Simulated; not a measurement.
**Run report: LaB₆, single-point calculation**

System: LaB₆ (slab, 21 atoms in the cell).
Method: DFT r2SCAN, scalar-relativistic, plane waves, PAW, no spin polarisation.

It belongs to a series of runs on one base structure; here: (1 0 0) slab cut from the bulk. Figures and captions count atoms from 1; the log counts them from 0 in places.

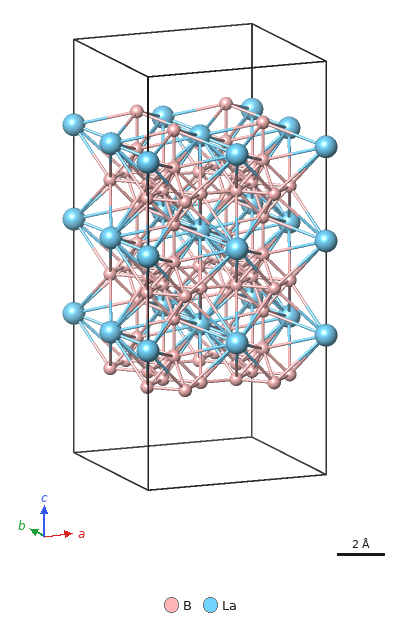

*The structure as given in the input (ball-and-stick view of the 2 × 2 repeat of the cell, with the vacuum cut short, seen slightly off an axis). An atom can appear more than once, as a periodic image.*

### Key numbers

```json
{"quantity": "outcome", "value": "converged"}
{"quantity": "electrons treated", "value": "87"}
{"quantity": "free energy", "value": "−21617.0628 eV"}
{"quantity": "work function, top face", "value": "5.74 eV"}
{"quantity": "work function, bottom face", "value": "5.71 eV"}
{"quantity": "Fermi energy", "value": "2.751 eV"}
{"quantity": "gap on the k-point mesh", "value": "none (metallic)"}
{"quantity": "work function (upper face)", "value": "5.74 eV"}
{"quantity": "largest force (length of the vector)", "value": "1.739 eV/Å"}
{"quantity": "hardware", "value": "4 threads of Arm Neoverse V2, 24 GiB of memory available, shared host"}
{"quantity": "wall time", "value": "36 s (CPU time 2.4 min)"}
{"quantity": "peak memory", "value": "1.8 GiB"}
```

The program warns: the exchange-correlation potential is rough where the density is thin.

### Input file
```yaml
crystal:
  lattice:
    - [4.1525011675, 0.0, 0.0]
    - [0.0, 4.1525011675, 0.0]
    - [0.0, 0.0, 26.2120033853]
  atoms:
    - { symbol: B, position: [0.5, 0.7999397392, 0.2861284538] }
    - { symbol: B, position: [0.5, 0.2000602608, 0.2861284538] }
    - { symbol: B, position: [0.7999397392, 0.5, 0.2861284538] }
    - { symbol: B, position: [0.2000602608, 0.5, 0.2861284538] }
    - { symbol: B, position: [0.5, 0.5, 0.3336448568] }
    - { symbol: La, position: [0.0, 0.0, 0.3653383697] }
    - { symbol: B, position: [0.5, 0.5, 0.3970318826] }
    - { symbol: B, position: [0.5, 0.7999397392, 0.4445482856] }
    - { symbol: B, position: [0.5, 0.2000602608, 0.4445482856] }
    - { symbol: B, position: [0.7999397392, 0.5, 0.4445482856] }
    - { symbol: B, position: [0.2000602608, 0.5, 0.4445482856] }
    - { symbol: B, position: [0.5, 0.5, 0.4920646886] }
    - { symbol: La, position: [0.0, 0.0, 0.5237582015] }
    - { symbol: B, position: [0.5, 0.5, 0.5554517144] }
    - { symbol: B, position: [0.5, 0.7999397392, 0.6029681174] }
    - { symbol: B, position: [0.5, 0.2000602608, 0.6029681174] }
    - { symbol: B, position: [0.7999397392, 0.5, 0.6029681174] }
    - { symbol: B, position: [0.2000602608, 0.5, 0.6029681174] }
    - { symbol: B, position: [0.5, 0.5, 0.6504845204] }
    - { symbol: La, position: [0.0, 0.0, 0.6821780333] }
    - { symbol: B, position: [0.5, 0.5, 0.7138715462] }
basis:
  ecutwfc: 500
kpoints:
  mp_grid: { grid: [8, 8, 1] }
hamiltonian:
  xc: r2scan
scf:
  occupations: { method: gaussian, width: 0.1 }
output:
  forces: true
  eigenvalues: true
  write_density: true
  write_potential: true
  elf: true
  volumetric_format: npy
efield:
  axis: 3
  dipole_correction: true
  ramp_width: 0.04
```

Command:
```bash
dft run input.yaml --threads 4 --pin off --max-ram 10240MiB --backend cpu --events-out ev --progress --plain --runs-dir out
```

### The program's output
```
Engine: dft, aarch64-unknown-linux-gnu
Pseudopotentials: kind: paw
Pseudopotential: B, paw, valence charge 3, recommended cutoff 500 eV (meta_gga), B.paw
Pseudopotential: La, paw, valence charge 11, recommended cutoff 500 eV (meta_gga), La.paw
Functional definition: r2SCAN
  parameter k0 = 0.174
  parameter k1 = 0.065
  parameter a1 = 4.9479
  exchange = r2scan_x(k0 = k0, k1 = k1, a1 = a1)
  correlation = r2scan_c
Crystal: 21 atoms, lattice volume = 451.981 Å³
Basis set: ecut = 500 eV, 11527 PW (Γ), exchange–correlation on 128×128×768 points (64 copies of the dense FFT grid, shifted against one another)
Bands: 65, of which v1, the nominal top of the filled ones, is band 44 counted from 1 (43 counted from 0)
Symmetry: 8 space group operations
Space group: P4mm (ITA 99), of the structure as read, at distance tolerance 7.7e-5 Å
k-points: 15 of 64
Non-local potential: B, projectors of the file, l = 0: 2, l = 1: 2, l = 2: 1
Non-local potential: La, projectors of the file, l = 0: 3, l = 1: 2, l = 2: 2, l = 3: 3
PAW form: soft (Blöchl's): semilocal exchange-correlation on the pseudo side does not see the compensation charge
PAW frozen core: B, regenerated for the run's functional (the file was generated under x = pbe(κ = 0.804, μ = 0.2195149727645171), c = pbe(β = 0.06672455060314922))
PAW frozen core: La, regenerated for the run's functional (the file was generated under x = pbe(κ = 0.804, μ = 0.2195149727645171), c = pbe(β = 0.06672455060314922))
PAW one-centre angular grid: B, 302 points (default); XC on 160 Gauss nodes
PAW one-centre angular grid: La, 974 points (default); XC on 160 Gauss nodes
Initial density: superposition of atomic densities (neutral atoms: chi_scale 0, normalization atom), corrected by the library's trained network
Initial wavefunctions: pseudopotential atomic-orbital guess
Functional: x = r2scan, c = r2scan; τ floored in thin density (d = 2e-4 eV/Å³)
SCF iter   1: F=—  HF=-21616.797189 eV  |F-HF|=—  |Δ(HF+E_count)|=         —  Δρ=7.35e-3  dr2=8.13e-1  dr2_τ=2.43e0  ethr=1.77e-3  p=0.006 e·Å  D=2.56e-3 V/Å  ΔV_dip=-0.07 eV  dr2_dipole=2.84e-1  V_vac-E_F(+/−)=5.52/5.59 eV  ⟨swp⟩=7.0  Hψ=5338  notcnv=0
efield: sawtooth ramp at fractional position 0.9800 (placed from the atoms, in the widest stretch of the axis that holds none; the zero of the levels goes with the place), width 0.0400; the density the first Hamiltonian is built on has a dipole p = 0.006 e·Å; the dipole correction subtracts the counter field D = 2.56e-3 V/Å, which shifts the + side's vacuum level by -0.07 eV against the − side's; the planar-averaged density in the ramp window peaks in size at 2.9e-5 e/Å³
preconditioner: auto → LDOS  [metal: Δε(μ)=0.057 eV  Ē_g=11.017 eV  σ=0.100 eV  W_gap=0.31  n_scr=60 (ndim 8)  ℏωp=15.7 eV  f_vac=0.444  D(μ)=5.99/eV (n_scr^D=24)  β→1.0]
SCF iter   2: F=—  HF=-21617.072481 eV  |F-HF|=—  |Δ(HF+E_count)|=   2.75e-1  Δρ=3.34e-3  dr2=7.97e-2  dr2_τ=5.88e-3  ethr=9.35e-4  p=-0.003 e·Å  D=-1.12e-3 V/Å  ΔV_dip=0.03 eV  dr2_dipole=2.68e-4  V_vac-E_F(+/−)=5.72/5.69 eV  ⟨swp⟩=4.7  Hψ=2064  notcnv=0  defer=215
SCF iter   3: F=—  HF=-21617.062173 eV  |F-HF|=—  |Δ(HF+E_count)|=   1.03e-2  Δρ=8.19e-4  dr2=8.27e-3  dr2_τ=2.27e-4  ethr=9.16e-5  p=-0.002 e·Å  D=-9.01e-4 V/Å  ΔV_dip=0.02 eV  dr2_dipole=1.96e-3  V_vac-E_F(+/−)=5.71/5.69 eV  ⟨swp⟩=3.7  Hψ=1575  notcnv=0  defer=215
SCF iter   4: F=—  HF=-21617.062713 eV  |F-HF|=—  |Δ(HF+E_count)|=   5.40e-4  Δρ=4.01e-4  dr2=1.95e-3  dr2_τ=4.08e-5  ethr=9.50e-6  p=-0.002 e·Å  D=-7.73e-4 V/Å  ΔV_dip=0.02 eV  dr2_dipole=9.59e-5  V_vac-E_F(+/−)=5.73/5.71 eV  ⟨swp⟩=2.8  Hψ=1708  notcnv=0  defer=214
SCF iter   5: F=—  HF=-21617.062557 eV  |F-HF|=—  |Δ(HF+E_count)|=   1.55e-4  Δρ=1.76e-4  dr2=3.53e-4  dr2_τ=5.07e-6  ethr=2.24e-6  p=-0.002 e·Å  D=-8.43e-4 V/Å  ΔV_dip=0.02 eV  dr2_dipole=1.95e-5  V_vac-E_F(+/−)=5.73/5.71 eV  ⟨swp⟩=2.2  Hψ=1415  notcnv=0  defer=213
SCF iter   6: F=—  HF=-21617.062627 eV  |F-HF|=—  |Δ(HF+E_count)|=   6.96e-5  Δρ=6.97e-5  dr2=5.37e-5  dr2_τ=7.27e-7  ethr=4.06e-7  p=-0.002 e·Å  D=-8.88e-4 V/Å  ΔV_dip=0.02 eV  dr2_dipole=4.93e-6  V_vac-E_F(+/−)=5.73/5.71 eV  ⟨swp⟩=2.1  Hψ=1411  notcnv=0  defer=213
SCF iter   7: F=—  HF=-21617.062848 eV  |F-HF|=—  |Δ(HF+E_count)|=   2.21e-4  Δρ=2.55e-5  dr2=1.14e-5  dr2_τ=4.67e-8  ethr=6.17e-8  p=-0.002 e·Å  D=-8.95e-4 V/Å  ΔV_dip=0.02 eV  dr2_dipole=2.59e-6  V_vac-E_F(+/−)=5.73/5.71 eV  ⟨swp⟩=2.3  Hψ=1471  notcnv=0  defer=213
SCF iter   8: F=—  HF=-21617.062849 eV  |F-HF|=—  |Δ(HF+E_count)|=   1.02e-6  Δρ=1.27e-5  dr2=1.68e-6  dr2_τ=2.88e-8  ethr=1.31e-8  p=-0.002 e·Å  D=-9.06e-4 V/Å  ΔV_dip=0.02 eV  dr2_dipole=1.27e-7  V_vac-E_F(+/−)=5.73/5.71 eV  ⟨swp⟩=2.0  Hψ=1345  notcnv=0  defer=213
SCF iter   9: F=—  HF=-21617.062849 eV  |F-HF|=—  |Δ(HF+E_count)|=   7.35e-8  Δρ=4.44e-6  dr2=1.64e-7  dr2_τ=1.65e-9  ethr=1.94e-9  p=-0.002 e·Å  D=-9.04e-4 V/Å  ΔV_dip=0.02 eV  dr2_dipole=3.75e-9  V_vac-E_F(+/−)=5.73/5.71 eV  ⟨swp⟩=2.0  Hψ=1356  notcnv=0  defer=213
SCF iter  10: F=-21617.062849 eV  HF=-21617.062849 eV  |F-HF|=2.94e-8  |Δ(HF+E_count)|=   9.61e-8  Δρ=1.64e-6  dr2=3.73e-8  dr2_τ=4.62e-10  ethr=1.15e-10  p=-0.002 e·Å  D=-9.02e-4 V/Å  ΔV_dip=0.02 eV  dr2_dipole=1.22e-8  V_vac-E_F(+/−)=5.73/5.71 eV  ⟨swp⟩=23.1  Hψ=10372  notcnv=0
SCF 1 converged in 10 iterations: F = -21617.062849 eV  dr2 = 3.73e-8
  greatest PAW one-centre occupation: 0.965 electrons in one spin orbital (limit 2), on the La atom at site 19 (counted from 0), in its partial waves of l = 0
```

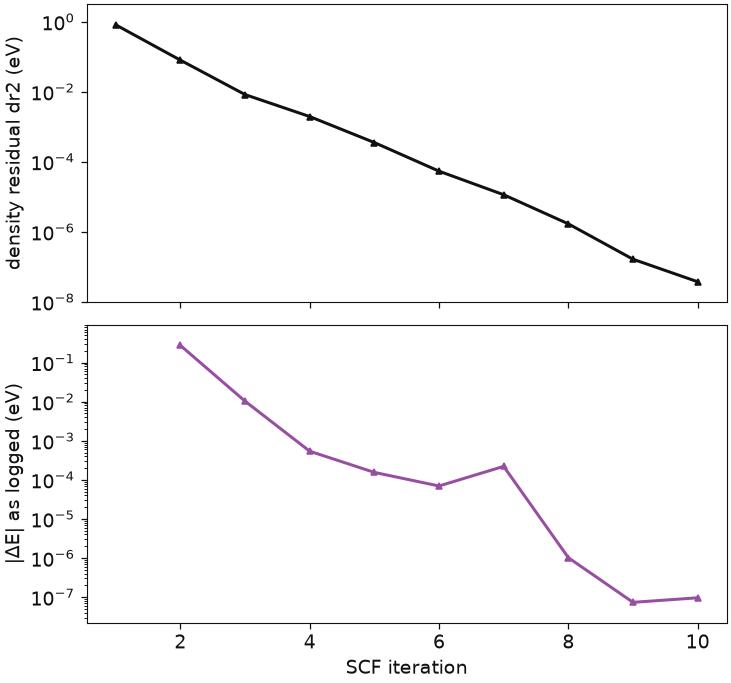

*Convergence of the self-consistent field: density residual dr2 and size of the energy change against the SCF iteration.*

The residual falls at every step.

```
WARN: The output density's exchange-correlation potential varies sharply where the density is thin. Do not read a vacuum level from v_tot or v_xc, or from such a field of the output density. On a cell that repeats whose density bears no net charge and no dipole along the vacuum's axis use v_es (v_loc + v_h of the components); under efield.dipole_correction with no amplitude use v_es + v_field, which holds any external_charges[].barrier, or the levels of the report's work_function block, which leave it out; under a non-zero efield.amplitude the vacuum is tilted and has no level; on a cell that repeats and bears such a dipole with no correction it is tilted too, and efield.dipole_correction with no amplitude gives each side of its ramp a level where efield: is served; in a cell that repeats whose density bears a net charge (total_charge, or a fill off its count) it is curved and has none; of a slab under crystal.periodic whose density bears no net charge use v_es, which has a level on each side, short of where the two are joined; of another it falls or rises all the way out and has none; of a slab beside external_charges read slab_vacuum_level instead, which it has where they leave it neutral. The grid or the basis barely resolves most such structure, and the values can differ between equally converged runs; as a rule a tighter scf.convergence.dr2_threshold does not remove it. Where the density itself ripples (under the LDA too) a higher basis.ecutwfc lessens it. The files hold the spikes' plane waves up to the density's cutoff. Files: v_tot_of_output_density and the like, and their columns of v_z.tsv (output.write_potential); v_xc_of_output_density and the like, and their columns of v_comp_z.tsv (output.write_potential_components). Measured: with its Gaussian average of σ = 0.25 Å subtracted twice, the exchange-correlation potential is over 0.1 eV at 1447 of the grid points where the equally averaged density (valence and model cores) is under 1e-3 e/Å³, and 0.502 eV at the most among them, at an averaged density of 8.3e-4 e/Å³. The input density's (outcome.potential() and, of a run that writes arrays, v_tot and v_xc) is over 0.1 eV, so measured, at 2809 points of its own thin density, 0.970 eV at the most. See output.write_potential in the manual, Limitations
SCF converged after 10 iterations
Free energy (F): -21617.062849 eV
Harris-Foulkes:  -21617.062849 eV  (|F-HF|=2.94e-8)
Internal energy: -21617.027189 eV  (E = F + TS)
E sigma→0 (E₀):  -21617.045019 eV
Entropy (-TS):   -0.035659 eV (-1.698 meV/atom)
Fermi energy:    2.750703 eV
Dipole field:    D = -0.001001 V/Å  (p = -0.002500 e·Å, saw-weighted, corrected)
Work function:   Φ+ = 5.7355 eV   Φ− = 5.7093 eV
Levels:          The Fermi level and band energies are counted from a zero that moves with the ramp; work functions are not
--- Per-component energies (eV) ---
  E_band       = -671.212594
  E_kinetic    = 1449.522366
  E_local      = -48967.922050  (includes V_loc(G=0)·N_el)
  E_nonlocal   = 491.257651
  E_hartree    = 23879.447474
  E_xc         = -959.194693
  E_vxc        = -1219.601422  (∫ρ·V_xc dr)
  E_paw        = -17757.249917  (= ΣΔE_a)
  E_vpaw       = -242.912514  (= ΣTr[D̂ρ^β])
  E_aug_tail   = -0.000025  (compensation charges beyond the density's cutoff)
  E_vtau       = 59.551314  (kinetic-family band-sum trace: ∫τ·v_τ [+ j·A + Jᵃ·Aᵃ] dr)
  E_efield     = 0.000001  (sawtooth field / dipole correction)
  E_vefield    = -0.020583  (∫n·V_field dr)
  E_ewald      = 20247.238423
  E_core_change = -0.126420  (= ΣΔE_core)
  E_smearing   = -0.035659  (= −TS)
  E_closure    = -0.000000  (closes the sum)
  Σ components = -21617.062849   (vs F -21617.062849, Δ=0.00e0)
--- Forces (eV/Å), atoms counted from 1 ---
  atom   1  B      0.00000000     0.52667087     0.45680301
  atom   2  B      0.00000000    -0.52667087     0.45680301
  atom   3  B      0.52667087     0.00000000     0.45680301
  atom   4  B     -0.52667087     0.00000000     0.45680301
  atom   5  B      0.00000000     0.00000000    -0.67651427
  atom   6  La     0.00000000     0.00000000    -1.73929273
  atom   7  B      0.00000000     0.00000000     0.08047830
  atom   8  B      0.00000000    -0.08899890     0.05935179
  atom   9  B      0.00000000     0.08899890     0.05935179
  atom  10  B     -0.08899890     0.00000000     0.05935179
  atom  11  B      0.08899890     0.00000000     0.05935179
  atom  12  B      0.00000000     0.00000000    -0.00793248
  atom  13  La    -0.00000000     0.00000000     0.32746517
  atom  14  B     -0.00000000     0.00000000    -0.20982697
  atom  15  B      0.00000000     0.09828269    -0.19666860
  atom  16  B      0.00000000    -0.09828269    -0.19666860
  atom  17  B      0.09828269     0.00000000    -0.19666860
  atom  18  B     -0.09828269     0.00000000    -0.19666860
  atom  19  B     -0.00000000     0.00000000     1.26458011
  atom  20  La    -0.00000000     0.00000000     0.19088993
  atom  21  B      0.00000000     0.00000000    -0.50785487
  max |Σ_I F_I| component: 6.30e-5 eV/Å
--- Band table (eV; the first three rows and the last of 15) ---
  k-point 0: bands = ["-31.6053", "-31.2341", "-31.2020", "-15.5215", "-14.9198", "-14.8687", "-14.8687", "-14.6635", "-14.4655", "-14.4655", "-14.3970", "-14.3970", "-13.4212", "-12.9318", "-11.0993", "-8.0421", "-6.8569", "-5.4958", "-5.3393", "-5.3393", "-5.2082", "-5.2082", "-4.8166", "-4.6489", "-4.5866", "-4.2929", "-3.7825", "-3.3943", "-3.3943", "-3.1792", "-2.8854", "-1.8133", "-0.5481", "-0.5481", "-0.1144", "0.2493", "0.2493", "0.7619", "0.9113", "1.1556", "1.6743", "1.9069", "2.7240", "2.7524", "2.7524", "3.3505", "3.3505", "3.6750", "4.3637", "4.4314", "4.4314", "4.5341", "4.6698", "4.8399", "4.8399", "4.8699", "5.0058", "5.0058", "5.1113", "5.1247", "5.1352", "5.1398", "5.1502", "5.1502", "5.3036"]
  k-point 1: bands = ["-31.6016", "-31.2307", "-31.1983", "-15.4795", "-15.0480", "-14.8576", "-14.8346", "-14.6528", "-14.5809", "-14.4742", "-14.4545", "-14.3877", "-13.3030", "-12.9194", "-11.0464", "-7.9179", "-6.8022", "-6.3635", "-6.0231", "-5.2935", "-5.1740", "-5.1620", "-4.7562", "-4.5658", "-4.4350", "-3.6749", "-3.6111", "-3.3984", "-3.3571", "-3.0754", "-1.9495", "-1.7494", "-1.1495", "-0.7167", "-0.2880", "-0.0057", "0.0469", "0.4560", "0.7332", "1.3486", "1.7340", "2.1099", "2.1839", "2.4805", "2.8186", "3.1772", "3.6286", "3.7926", "4.3022", "4.4013", "4.5638", "4.6557", "4.7936", "4.8397", "4.8757", "4.9752", "5.0236", "5.0487", "5.1177", "5.1344", "5.1572", "5.1916", "5.2306", "5.2524", "5.3024"]
  k-point 2: bands = ["-31.5928", "-31.2225", "-31.1894", "-15.3714", "-15.2990", "-14.8307", "-14.8238", "-14.7724", "-14.6864", "-14.5757", "-14.4278", "-14.3652", "-13.0804", "-12.9157", "-10.9114", "-7.6459", "-7.2746", "-7.0070", "-6.4302", "-5.4256", "-5.2187", "-4.9977", "-4.9247", "-4.6838", "-4.5516", "-3.5655", "-3.2576", "-3.0393", "-2.2863", "-2.1032", "-2.0377", "-1.7107", "-1.1374", "-1.0582", "-0.6240", "-0.6133", "-0.2707", "0.2313", "0.2680", "1.2279", "1.4167", "1.7928", "2.0545", "2.4768", "3.1092", "3.3386", "3.4780", "3.8596", "4.0247", "4.5469", "4.7172", "4.8203", "4.8998", "4.9334", "4.9534", "4.9563", "5.0619", "5.1328", "5.1487", "5.1811", "5.2072", "5.2546", "5.2591", "5.2752", "5.2989"]
  k-point 14: bands = ["-31.5564", "-31.1887", "-31.1528", "-15.2680", "-15.2680", "-15.0287", "-14.8589", "-14.8589", "-14.7376", "-14.7376", "-14.5309", "-14.4738", "-13.1060", "-12.8910", "-10.5674", "-7.7998", "-7.7998", "-7.4922", "-7.4401", "-7.4401", "-6.3380", "-5.9315", "-5.9315", "-5.0064", "-3.3562", "-2.9116", "-2.6294", "-2.1443", "-2.1443", "-1.9139", "-1.9139", "-1.2903", "-1.0255", "-0.2028", "-0.2028", "0.1341", "0.1341", "0.5019", "0.5019", "1.4064", "2.5273", "2.5273", "2.6693", "2.9820", "2.9820", "4.2716", "4.2716", "4.6599", "4.7411", "4.7435", "4.7721", "4.7721", "4.9059", "4.9059", "4.9588", "4.9588", "5.0781", "5.0781", "5.0801", "5.1085", "5.1528", "5.1618", "5.1762", "5.2059", "5.2059"]
```

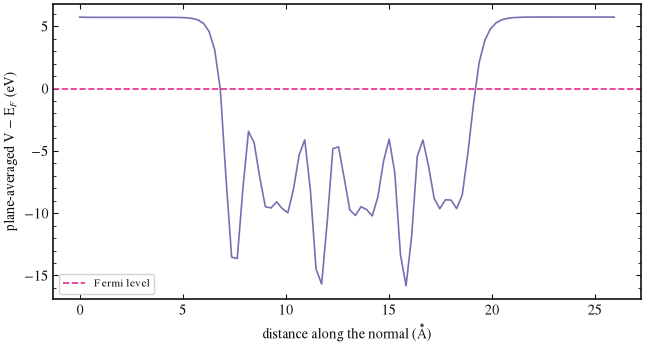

*Plane average of the electrostatic potential energy of an electron across the cell, from the Fermi level.*

The vacuum level lies 5.74 eV above the Fermi level on the upper side and 5.71 eV on the lower.

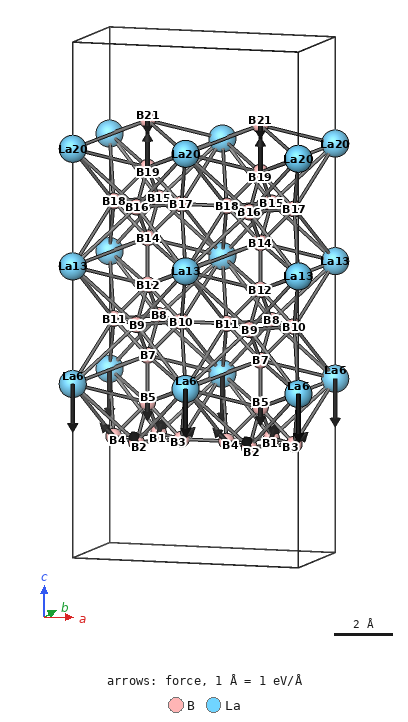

*Forces on the atoms as black arrows (ball-and-stick view of the 2 × 1 repeat of the cell, with the vacuum cut short, seen slightly off an axis; atoms are numbered from 1 in the order of the input); the smallest are left out.*

The largest act on La6 (1.74 eV/Å); B19 (1.26 eV/Å); B1, B2, B3, B4 (0.70 eV/Å); B5 (0.68 eV/Å). The geometry is not a stationary point of this energy.

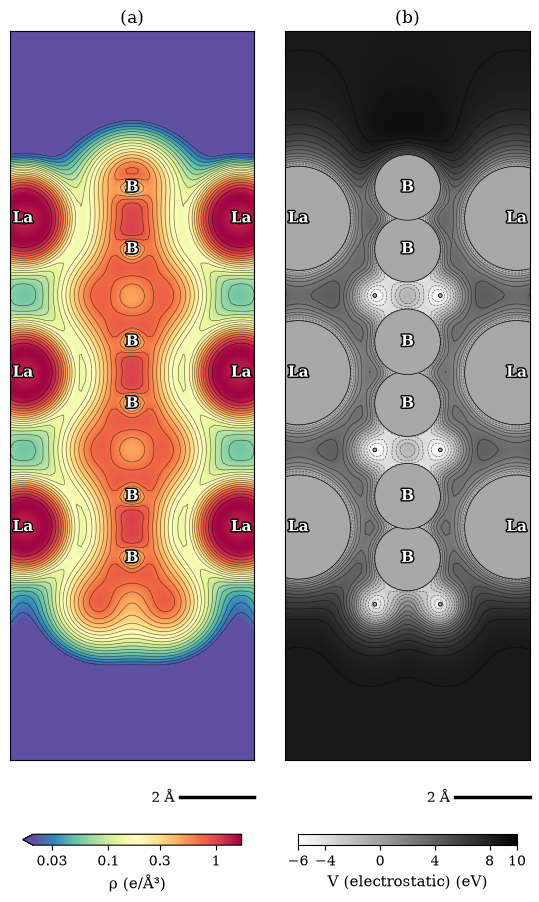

*(a) valence electron density; (b) electrostatic potential energy of an electron on the (110) plane of the calculation cell, a cut from vacuum to vacuum. Grey discs, where drawn, cover atomic cores.*

The section cuts through B and La sites. B–B (1.66 Å): ρ is about 1 e/Å³ halfway, a local maximum along the line. La–B (3.05 Å): the density is about 0.15 e/Å³ at the midpoint. The density dies away to nearly zero in the vacuum. In a PAW calculation such maps are meaningful between the atoms, not at the nuclei.
